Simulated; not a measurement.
# H on Pt(100): change of the work function

Aim: the work function of Pt(100) at several coverages of H (hollow site), and the dipole that each adsorbate carries.

Method: plane-wave DFT, PBE, built-in PAW.

### 1. The starting structure

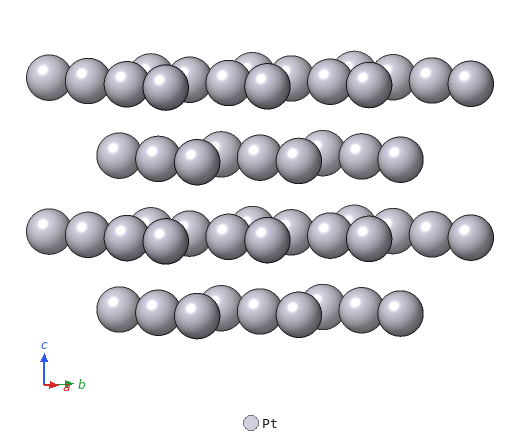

The starting structure, seen from the side, with the c axis up (platinum light grey). 3×3×1 cells are drawn. Some periodic images of atoms are drawn too.

The cell holds 4 atoms: 4 Pt. Its edges and angles: a = 2.772 Å, b = 2.772 Å, c = 23.880 Å, α = 90.0°, β = 90.0°, γ = 90.0°. Vacuum lies along c.

### 2. The clean slab

The bare slab comes first, as the zero from which every change is counted. The two lowest layers are held at bulk places and the upper ones relax. The dipole correction removes the false field that a one-sided slab makes across the periodic vacuum, so each face gets a flat vacuum level of its own.

The input, input.yaml:

```yaml
crystal:
  lattice:
    - [2.7718585823, 0.0, 0.0]
    - [0.0, 2.7718585823, 0.0]
    - [0.0, 0.0, 23.88]
  atoms:
    - { symbol: Pt, position: [0.5, 0.5, 0.3768844221] }
    - { symbol: Pt, position: [0.0, 0.0, 0.458961474] }
    - { symbol: Pt, position: [0.5, 0.5, 0.541038526] }
    - { symbol: Pt, position: [0.0, 0.0, 0.6231155779] }
kpoints:
  mp_grid: { grid: [12, 12, 1] }
hamiltonian:
  xc: pbe
scf:
  occupations: { method: fermi_dirac, width: 0.1 }
  convergence: { dr2_threshold: 1.0e-08 }
efield:
  axis: 3
  dipole_correction: true
  ramp_position: 0.97
  ramp_width: 0.06
relax:
  f_tol: 0.02
  max_steps: 60
  constraints: [{ sites: [0, 1] }]
output:
  write_potential: true
  write_density: true
  volumetric_format: npy
```

The run is started by

```
$ dft run input.yaml --threads 4 --pin off --max-ram 16384MiB --backend cpu --events-out ev --progress --plain --runs-dir out
```

Numbers of over 12 decimals in the logs are rounded to 6 here.

The program printed:

```text
Engine: dft, aarch64-unknown-linux-gnu
Pseudopotentials: kind: paw
Pseudopotential: Pt, paw, valence charge 18, recommended cutoff 420 eV (normal), Pt.paw
Functional definition: PBE
  parameter kappa = 0.804
  parameter beta = 0.066725
  exchange = pbe_x(kappa = kappa, mu = beta*pi^2/3)
  correlation = pbe_c(beta = beta)
Crystal: 4 atoms, lattice volume = 183.475 Å³
Basis set: ecut = 420 eV, 3659 PW (Γ), exchange–correlation on 40×40×320 points (8 copies of the dense FFT grid, shifted against one another)
Bands: 44, of which v1, the nominal top of the filled ones, is band 36 counted from 1 (35 counted from 0)
Symmetry: 8 space group operations
k-points: 28 of 144
Non-local potential: Pt, projectors of the file, l = 0: 3, l = 1: 2, l = 2: 2, l = 3: 1
PAW form: soft (Blöchl's): semilocal exchange-correlation on the pseudo side does not see the compensation charge
PAW one-centre angular grid: Pt, 590 points (default); XC on 64 Gauss nodes
Initial density: superposition of atomic densities (neutral atoms: chi_scale 0, normalization atom), corrected by the library's trained network
Initial wavefunctions: pseudopotential atomic-orbital guess
Functional: x = pbe(κ = 0.804, μ = 0.219515), c = pbe(β = 0.066725)
SCF iter   1: F=—  HF=-50090.468609 eV  |F-HF|=—  |Δ(HF+E_count)|=         —  Δρ=8.04e-3  dr2=7.30e-1  ethr=1.77e-3  p=0.000 e·Å  D=1.04e-13 V/Å  ΔV_dip=-0.00 eV  dr2_dipole=4.98e-7  V_vac-E_F(+/−)=5.19/5.19 eV  ⟨swp⟩=8.3  Hψ=5558  notcnv=0  defer=9
efield: sawtooth ramp at fractional position 0.9700 (set: `efield.ramp_position`, or a place that a band, a saddle search or an elastic batch's reference lends), width 0.0600; the density the first Hamiltonian is built on has a dipole p = 0.000 e·Å; the dipole correction subtracts the counter field D = 1.04e-13 V/Å, which shifts the + side's vacuum level by -0.00 eV against the − side's; the planar-averaged density in the ramp window peaks in size at 3.8e-6 e/Å³
preconditioner: auto → LDOS  [metal: Δε(μ)=0.022 eV  Ē_g=7.459 eV  σ=0.100 eV  W_gap=0.05  n_scr=36 (ndim 8)  ℏωp=17.3 eV  f_vac=0.607  D(μ)=6.87/eV (n_scr^D=54)  β→1.0]
SCF iter   2: F=—  HF=-50090.449355 eV  |F-HF|=—  |Δ(HF+E_count)|=   1.93e-2  Δρ=5.49e-3  dr2=9.54e-2  ethr=1.01e-3  p=0.000 e·Å  D=3.52e-5 V/Å  ΔV_dip=-0.00 eV  dr2_dipole=5.42e-7  V_vac-E_F(+/−)=5.66/5.67 eV  ⟨swp⟩=2.4  Hψ=1628  notcnv=0  defer=30
SCF iter   3: F=—  HF=-50090.441055 eV  |F-HF|=—  |Δ(HF+E_count)|=   8.30e-3  Δρ=1.95e-3  dr2=6.90e-2  ethr=1.33e-4  p=0.000 e·Å  D=4.87e-6 V/Å  ΔV_dip=-0.00 eV  dr2_dipole=4.18e-8  V_vac-E_F(+/−)=5.55/5.55 eV  ⟨swp⟩=2.0  Hψ=1911  notcnv=0  defer=30
SCF iter   4: F=—  HF=-50090.437309 eV  |F-HF|=—  |Δ(HF+E_count)|=   3.75e-3  Δρ=6.62e-4  dr2=1.10e-3  ethr=9.59e-5  p=0.000 e·Å  D=7.89e-7 V/Å  ΔV_dip=-0.00 eV  dr2_dipole=9.83e-10  V_vac-E_F(+/−)=5.66/5.66 eV  ⟨swp⟩=1.8  Hψ=1304  notcnv=0  defer=30
SCF iter   5: F=—  HF=-50090.437574 eV  |F-HF|=—  |Δ(HF+E_count)|=   2.65e-4  Δρ=2.48e-4  dr2=1.11e-4  ethr=1.52e-6  p=0.000 e·Å  D=8.19e-7 V/Å  ΔV_dip=-0.00 eV  dr2_dipole=2.05e-10  V_vac-E_F(+/−)=5.65/5.65 eV  ⟨swp⟩=2.8  Hψ=2122  notcnv=0  defer=30
SCF iter   6: F=—  HF=-50090.437595 eV  |F-HF|=—  |Δ(HF+E_count)|=   2.06e-5  Δρ=5.85e-5  dr2=1.53e-5  ethr=1.55e-7  p=-0.000 e·Å  D=-4.67e-8 V/Å  ΔV_dip=0.00 eV  dr2_dipole=3.46e-11  V_vac-E_F(+/−)=5.64/5.64 eV  ⟨swp⟩=2.1  Hψ=1826  notcnv=0  defer=30
SCF iter   7: F=—  HF=-50090.437619 eV  |F-HF|=—  |Δ(HF+E_count)|=   2.43e-5  Δρ=2.04e-5  dr2=1.14e-6  ethr=2.12e-8  p=-0.000 e·Å  D=-2.67e-7 V/Å  ΔV_dip=0.00 eV  dr2_dipole=3.82e-11  V_vac-E_F(+/−)=5.64/5.64 eV  ⟨swp⟩=2.3  Hψ=1864  notcnv=0  defer=30
SCF iter   8: F=—  HF=-50090.437617 eV  |F-HF|=—  |Δ(HF+E_count)|=   1.89e-6  Δρ=8.32e-6  dr2=3.11e-7  ethr=1.58e-9  p=0.000 e·Å  D=8.03e-9 V/Å  ΔV_dip=-0.00 eV  dr2_dipole=2.56e-13  V_vac-E_F(+/−)=5.64/5.64 eV  ⟨swp⟩=3.0  Hψ=2287  notcnv=0  defer=28
SCF iter   9: F=—  HF=-50090.437617 eV  |F-HF|=—  |Δ(HF+E_count)|=   1.58e-8  Δρ=1.89e-6  dr2=2.08e-8  ethr=4.31e-10  p=-0.000 e·Å  D=-4.39e-8 V/Å  ΔV_dip=0.00 eV  dr2_dipole=1.32e-12  V_vac-E_F(+/−)=5.64/5.64 eV  ⟨swp⟩=2.0  Hψ=1753  notcnv=0  defer=28
SCF iter  10: F=-50090.437617 eV  HF=-50090.437617 eV  |F-HF|=2.75e-9  |Δ(HF+E_count)|=   8.80e-9  Δρ=3.52e-7  dr2=3.02e-10  ethr=1.39e-11  p=-0.000 e·Å  D=-1.79e-8 V/Å  ΔV_dip=0.00 eV  dr2_dipole=1.19e-13  V_vac-E_F(+/−)=5.64/5.64 eV  ⟨swp⟩=10.2  Hψ=8697  notcnv=0
SCF 1 converged in 10 iterations: F = -50090.437617 eV  dr2 = 3.02e-10
  greatest PAW one-centre occupation: 1.000 electrons in one spin orbital (limit 2), on the Pt atom at site 2 (counted from 0), in its partial waves of l = 0
relax step   1: F+E_penalty+E_count = -50090.43761743 eV  Δ(F+E_penalty+E_count) = +0.000e0 eV  max|allowed force component| = 2.113e-1 eV/Å  Δτ_max = 0.0000 Å  (10 SCF iters, accepted)
Initial density: handed on by an earlier stage of this run
Initial wavefunctions: those handed on with the density
iter 1 solved again at ethr=1.68e-4 eV; its pass at ethr=3.10e-3 eV (dr2=1.21e-1 eV) is discarded
SCF iter   1: F=—  HF=-50090.448861 eV  |F-HF|=—  |Δ(HF+E_count)|=         —  Δρ=7.20e-3  dr2=1.44e-1  ethr=1.68e-4  p=0.000 e·Å  D=1.16e-7 V/Å  ΔV_dip=-0.00 eV  dr2_dipole=2.86e-2  V_vac-E_F(+/−)=5.68/5.68 eV  ⟨swp⟩=2.0  Hψ=4900  notcnv=0  defer=32
efield: sawtooth ramp at fractional position 0.9700 (set: `efield.ramp_position`, or a place that a band, a saddle search or an elastic batch's reference lends), width 0.0600; the density the first Hamiltonian is built on has a dipole p = 0.000 e·Å; the dipole correction subtracts the counter field D = 1.16e-7 V/Å, which shifts the + side's vacuum level by -0.00 eV against the − side's; the planar-averaged density in the ramp window peaks in size at 7.2e-7 e/Å³
eigensolver tolerance schedule calibrated: the retry pair's looser diagonalisation under-reported the residual by θ = 0.16 (0.12/decade); ethr = c·dr2/N_el runs at the constant in force after the calibration composes with the one it found (an armed cap, an earlier calibration), c = 6.5e-2
preconditioner: auto → LDOS  [metal: Δε(μ)=0.007 eV  Ē_g=7.403 eV  σ=0.100 eV  W_gap=0.02  n_scr=36 (ndim 8)  ℏωp=17.3 eV  f_vac=0.602  D(μ)=7.40/eV (n_scr^D=64)  β→1.0]
SCF iter   2: F=—  HF=-50090.446790 eV  |F-HF|=—  |Δ(HF+E_count)|=   2.07e-3  Δρ=3.16e-3  dr2=5.27e-2  ethr=1.30e-4  p=0.004 e·Å  D=4.28e-3 V/Å  ΔV_dip=-0.10 eV  dr2_dipole=1.12e-2  V_vac-E_F(+/−)=5.57/5.67 eV  ⟨swp⟩=2.0  Hψ=2079  notcnv=0  defer=32
[...]
SCF iter   4: F=—  HF=-50090.445358 eV  |F-HF|=—  |Δ(HF+E_count)|=   1.13e-3  Δρ=1.63e-4  dr2=6.22e-5  ethr=9.24e-6  p=-0.000 e·Å  D=-5.09e-5 V/Å  ΔV_dip=0.00 eV  dr2_dipole=3.74e-6  V_vac-E_F(+/−)=5.65/5.65 eV  ⟨swp⟩=2.0  Hψ=1819  notcnv=0  defer=33
SCF iter   5: F=—  HF=-50090.445347 eV  |F-HF|=—  |Δ(HF+E_count)|=   1.14e-5  Δρ=5.80e-5  dr2=2.88e-5  ethr=8.64e-8  p=-0.000 e·Å  D=-5.54e-5 V/Å  ΔV_dip=0.00 eV  dr2_dipole=1.59e-7  V_vac-E_F(+/−)=5.65/5.65 eV  ⟨swp⟩=3.0  Hψ=2355  notcnv=0  defer=33
SCF iter   6: F=—  HF=-50090.445350 eV  |F-HF|=—  |Δ(HF+E_count)|=   3.11e-6  Δρ=2.93e-5  dr2=1.00e-5  ethr=4.00e-8  p=-0.000 e·Å  D=-9.50e-5 V/Å  ΔV_dip=0.00 eV  dr2_dipole=4.97e-10  V_vac-E_F(+/−)=5.65/5.65 eV  ⟨swp⟩=1.0  Hψ=1199  notcnv=0  defer=33
SCF iter   7: F=—  HF=-50090.445343 eV  |F-HF|=—  |Δ(HF+E_count)|=   6.53e-6  Δρ=1.44e-5  dr2=1.38e-6  ethr=1.39e-8  p=-0.000 e·Å  D=-1.18e-4 V/Å  ΔV_dip=0.00 eV  dr2_dipole=5.10e-9  V_vac-E_F(+/−)=5.65/5.65 eV  ⟨swp⟩=1.1  Hψ=1219  notcnv=0  defer=33
SCF iter   8: F=—  HF=-50090.445344 eV  |F-HF|=—  |Δ(HF+E_count)|=   6.77e-7  Δρ=5.00e-6  dr2=9.92e-8  ethr=1.91e-9  p=-0.000 e·Å  D=-1.35e-4 V/Å  ΔV_dip=0.00 eV  dr2_dipole=3.42e-10  V_vac-E_F(+/−)=5.65/5.65 eV  ⟨swp⟩=2.0  Hψ=1449  notcnv=0  defer=33
SCF iter   9: F=—  HF=-50090.445344 eV  |F-HF|=—  |Δ(HF+E_count)|=   1.17e-7  Δρ=1.59e-6  dr2=1.06e-8  ethr=1.38e-10  p=-0.000 e·Å  D=-1.32e-4 V/Å  ΔV_dip=0.00 eV  dr2_dipole=1.56e-10  V_vac-E_F(+/−)=5.65/5.65 eV  ⟨swp⟩=2.1  Hψ=1693  notcnv=0  defer=33
SCF iter  10: F=-50090.445344 eV  HF=-50090.445344 eV  |F-HF|=4.93e-9  |Δ(HF+E_count)|=   2.56e-8  Δρ=6.75e-7  dr2=2.59e-9  ethr=1.39e-11  p=-0.000 e·Å  D=-1.31e-4 V/Å  ΔV_dip=0.00 eV  dr2_dipole=4.34e-11  V_vac-E_F(+/−)=5.65/5.65 eV  ⟨swp⟩=9.1  Hψ=7976  notcnv=0
SCF 3 converged in 10 iterations: F = -50090.445344 eV  dr2 = 2.59e-9
relax step   3: F+E_penalty+E_count = -50090.44534417 eV  Δ(F+E_penalty+E_count) = -7.708e-3 eV  max|allowed force component| = 2.648e-2 eV/Å  Δτ_max = 0.0673 Å  (10 SCF iters, accepted)
SCF iter   1: F=—  HF=-50090.445437 eV  |F-HF|=—  |Δ(HF+E_count)|=         —  Δρ=3.18e-4  dr2=1.94e-4  ethr=7.05e-6  p=-0.000 e·Å  D=-1.31e-4 V/Å  ΔV_dip=0.00 eV  dr2_dipole=2.64e-5  V_vac-E_F(+/−)=5.66/5.65 eV  ⟨swp⟩=2.1  Hψ=2394  notcnv=0  defer=32
efield: sawtooth ramp at fractional position 0.9700 (set: `efield.ramp_position`, or a place that a band, a saddle search or an elastic batch's reference lends), width 0.0600; the density the first Hamiltonian is built on has a dipole p = -0.000 e·Å; the dipole correction subtracts the counter field D = -1.31e-4 V/Å, which shifts the + side's vacuum level by +0.00 eV against the − side's; the planar-averaged density in the ramp window peaks in size at 4.8e-7 e/Å³
preconditioner: auto → LDOS  [metal: Δε(μ)=0.022 eV  Ē_g=7.459 eV  σ=0.100 eV  W_gap=0.06  n_scr=36 (ndim 8)  ℏωp=17.3 eV  f_vac=0.605  D(μ)=7.26/eV (n_scr^D=64)  β→1.0]
SCF iter   2: F=—  HF=-50090.445425 eV  |F-HF|=—  |Δ(HF+E_count)|=   1.19e-5  Δρ=1.34e-4  dr2=8.54e-5  ethr=2.70e-7  p=0.000 e·Å  D=5.04e-5 V/Å  ΔV_dip=-0.00 eV  dr2_dipole=1.99e-5  V_vac-E_F(+/−)=5.65/5.65 eV  ⟨swp⟩=2.9  Hψ=2553  notcnv=0  defer=32
SCF iter   3: F=—  HF=-50090.445416 eV  |F-HF|=—  |Δ(HF+E_count)|=   9.02e-6  Δρ=4.28e-5  dr2=1.09e-5  ethr=1.19e-7  p=-0.000 e·Å  D=-1.63e-4 V/Å  ΔV_dip=0.00 eV  dr2_dipole=2.88e-7  V_vac-E_F(+/−)=5.66/5.65 eV  ⟨swp⟩=2.0  Hψ=1825  notcnv=0  defer=32
SCF iter   4: F=—  HF=-50090.445411 eV  |F-HF|=—  |Δ(HF+E_count)|=   5.54e-6  Δρ=1.49e-5  dr2=5.94e-7  ethr=1.51e-8  p=-0.000 e·Å  D=-1.36e-4 V/Å  ΔV_dip=0.00 eV  dr2_dipole=3.80e-9  V_vac-E_F(+/−)=5.66/5.65 eV  ⟨swp⟩=2.0  Hψ=1747  notcnv=0  defer=32
SCF iter   5: F=—  HF=-50090.445412 eV  |F-HF|=—  |Δ(HF+E_count)|=   1.84e-6  Δρ=5.87e-6  dr2=3.03e-7  ethr=8.25e-10  p=-0.000 e·Å  D=-1.31e-4 V/Å  ΔV_dip=0.00 eV  dr2_dipole=1.47e-9  V_vac-E_F(+/−)=5.66/5.65 eV  ⟨swp⟩=2.9  Hψ=2117  notcnv=0  defer=32
SCF iter   6: F=—  HF=-50090.445412 eV  |F-HF|=—  |Δ(HF+E_count)|=   4.17e-8  Δρ=3.53e-6  dr2=1.11e-7  ethr=4.20e-10  p=-0.000 e·Å  D=-1.33e-4 V/Å  ΔV_dip=0.00 eV  dr2_dipole=7.73e-10  V_vac-E_F(+/−)=5.66/5.65 eV  ⟨swp⟩=1.1  Hψ=1201  notcnv=0  defer=32
SCF iter   7: F=-50090.445413 eV  HF=-50090.445413 eV  |F-HF|=8.53e-9  |Δ(HF+E_count)|=   3.68e-8  Δρ=1.34e-6  dr2=8.34e-9  ethr=1.39e-11  p=-0.000 e·Å  D=-1.32e-4 V/Å  ΔV_dip=0.00 eV  dr2_dipole=3.90e-12  V_vac-E_F(+/−)=5.66/5.65 eV  ⟨swp⟩=9.0  Hψ=8757  notcnv=0
SCF 4 converged in 7 iterations: F = -50090.445413 eV  dr2 = 8.34e-9
relax step   4: F+E_penalty+E_count = -50090.44541254 eV  Δ(F+E_penalty+E_count) = -6.837e-5 eV  max|allowed force component| = 8.249e-4 eV/Å  Δτ_max = 0.0046 Å  (7 SCF iters, accepted)
NSCF: frozen V_eff on 28 k-points
the band table was solved once a step of the walk had ended and its energy, with any forces and stress, was formed, with the checks that follow a solve (6532 applications of the Hamiltonian). They found nothing against the state; the energy, forces and stress were not computed again (output.eigenvalues in the input reference)
WARN: The output density's exchange-correlation potential varies sharply where the density is thin. Do not read a vacuum level from v_tot or v_xc, or from such a field of the output density. On a cell that repeats whose density bears no net charge and no dipole along the vacuum's axis use v_es (v_loc + v_h of the components); under efield.dipole_correction with no amplitude use v_es + v_field, which holds any externa [...]
SCF converged after 7 iterations
Free energy (F): -50090.445413 eV
Harris-Foulkes:  -50090.445413 eV  (|F-HF|=8.53e-9)
Internal energy: -50090.216692 eV  (E = F + TS)
E sigma→0 (E₀):  -50090.331052 eV
Entropy (-TS):   -0.228721 eV (-57.180 meV/atom)
Fermi energy:    3.855133 eV
Dipole field:    D = -0.000129 V/Å  (p = -0.000131 e·Å, saw-weighted, corrected)
Work function:   Φ+ = 5.6553 eV   Φ− = 5.6522 eV
Levels:          The Fermi level and band energies are counted from a zero that moves with the ramp; work functions are not
--- Per-component energies (eV) ---
  E_band       = -1889.403345
  E_kinetic    = 2546.711662
  E_local      = -116444.306202  (includes V_loc(G=0)·N_el)
  E_nonlocal   = 801.046174
  E_hartree    = 56784.297527
  E_xc         = -1043.845394
  E_vxc        = -1206.741734  (∫ρ·V_xc dr)
  E_paw        = -37816.425362  (= ΣΔE_a)
  E_vpaw       = -1154.697666  (= ΣTr[D̂ρ^β])
  E_aug_tail   = 0.000804  (compensation charges beyond the density's cutoff)
  E_efield     = 0.000000  (sawtooth field / dipole correction)
  E_vefield    = 0.000241  (∫n·V_field dr)
  E_ewald      = 45082.304099
  E_smearing   = -0.228721  (= −TS)
  E_closure    = -0.000000  (closes the sum)
  Σ components = -50090.445413   (vs F -50090.445413, Δ=0.00e0)
--- Forces (eV/Å), atoms counted from 1 ---
  atom   1  Pt    -0.00000000     0.00000000    -0.09145915
  atom   2  Pt     0.00000000     0.00000000     0.09063185
  atom   3  Pt     0.00000000     0.00000000     0.00002566
  atom   4  Pt     0.00000000     0.00000000     0.00082491
  max |Σ_I F_I| component: 2.33e-5 eV/Å
--- Band table (eV; the first three rows and the last of 28) ---
  k-point 0: bands = [... 32 lower, 3.1245, 3.2159, 3.2159, 3.8341, 4.0018, 4.1157, 4.1157, 4.1269, ... 4 higher]
  k-point 1: bands = [... 32 lower, 2.7441, 2.7810, 3.4747, 3.5937, 3.6566, 3.8896, 4.1778, 4.7078, ... 4 higher]
  k-point 2: bands = [... 32 lower, 2.4631, 2.4811, 3.4027, 3.4128, 3.4257, 3.8354, 4.1687, 5.6199, ... 4 higher]
  k-point 27: bands = [... 32 lower, 4.3781, 4.3925, 4.9579, 4.9788, 7.2040, 7.2040, 9.9928, 9.9928, ... 4 higher]
--- Relaxed structure (4 steps of the walk, 4 accepted, 0 SCFs on fresh bases) ---
  F+E_penalty+E_count = -50090.44541254 eV   max|allowed force component| = 8.249e-4 eV/Å
  atoms:
    - { symbol: Pt, position: [0.5, 0.5, 0.3768844221] }
    - { symbol: Pt, position: [0.0, 0.0, 0.458961474] }
    - { symbol: Pt, position: [0.5, 0.5, 0.542925] }
    - { symbol: Pt, position: [0, 0.0, 0.625565] }
```

Elapsed: 25 s, on 4 threads of Arm Neoverse V1, shared host; peak memory 0.54 GiB.

Relaxation path:

```tsv
step	energy less that of the first step (eV)	largest force component (eV/Å)
1	0.0000	0.2113
2	0.0000	0.1645
3	-0.0077	0.0265
4	-0.0078	0.0008
```

The run keeps the 8 symmetry operations that it works with, so distortions that break them were not tested.

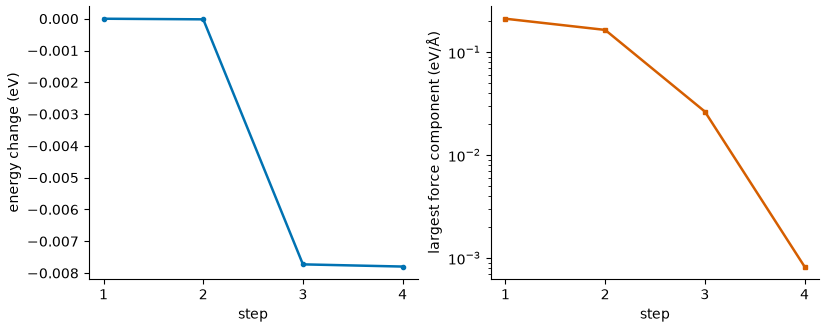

Energy and largest force along the relaxation.

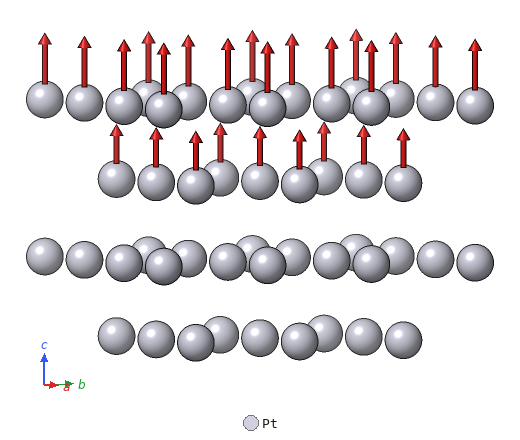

Displacements in the relaxation, exaggerated; the longest in the cell stands for 0.06 Å. 3×3×1 cells are drawn. Some periodic images of atoms are drawn too.

The atoms that moved most (Å):

```tsv
atom	dx	dy	dz	length
Pt4	0.000	0.000	0.058	0.058
Pt3	0.000	0.000	0.045	0.045
```

Final coordinates:

```cif
data_structure
_symmetry_space_group_name_H-M 'P 1'
_symmetry_Int_Tables_number 1
_cell_length_a 2.7719
_cell_length_b 2.7719
_cell_length_c 23.8800
_cell_angle_alpha 90.000
_cell_angle_beta 90.000
_cell_angle_gamma 90.000
_cell_volume 183.47
loop_
_atom_site_label
_atom_site_type_symbol
_atom_site_fract_x
_atom_site_fract_y
_atom_site_fract_z
_atom_site_occupancy
Pt1 Pt 0.50000 0.50000 0.37688 1
Pt2 Pt 0.00000 0.00000 0.45896 1
Pt3 Pt 0.50000 0.50000 0.54293 1
Pt4 Pt 0.00000 0.00000 0.62557 1
```

This step gave:

- energy at zero smearing: -50090.3311 eV
- work function, upper face: 5.655 eV
- dipole along the normal: -1.31e-4 e·Å

Running mean over 1.96 Å of the planar mean; the ramp of the sawtooth is left out. The electron's electrostatic potential energy less the Fermi level by z:

```tsv
z (Å)	electron's electrostatic potential energy less the Fermi level (eV)
4	5.65
6	5.61
8	-3.03
10	-12.0
12	-11.7
14	-11.8
16	-2.23
18	5.62
20	5.66
```

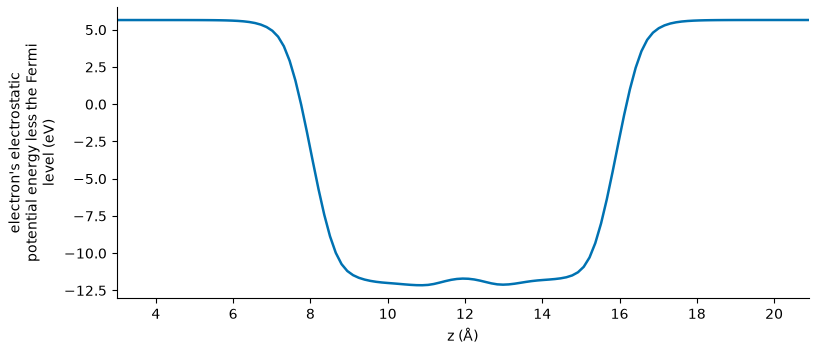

Electron's electrostatic potential energy less the Fermi level, plotted against z.

The relaxation took 4 steps and lowered the energy by 0.0078 eV; the largest force on the free atoms ends at 8.2e-4 eV/Å.

The work function of the upper face is 5.66 eV.

[end of part 1 of 4]

[Logs are printed without paths, hosts, clocks, repeated set-up lines and the standing remarks that a program may print on its own settings, such as how far it seeks lower states.]

[Hosts, paths, dates, database ids (printed as entryN), source tags and the programs' standing remarks are cut or masked in the printed files.]

[Maps of the electrostatic potential energy from the program leave out the sawtooth potential of an applied field or a dipole correction, so their vacuum need not be flat; planar profiles and work functions include it.]
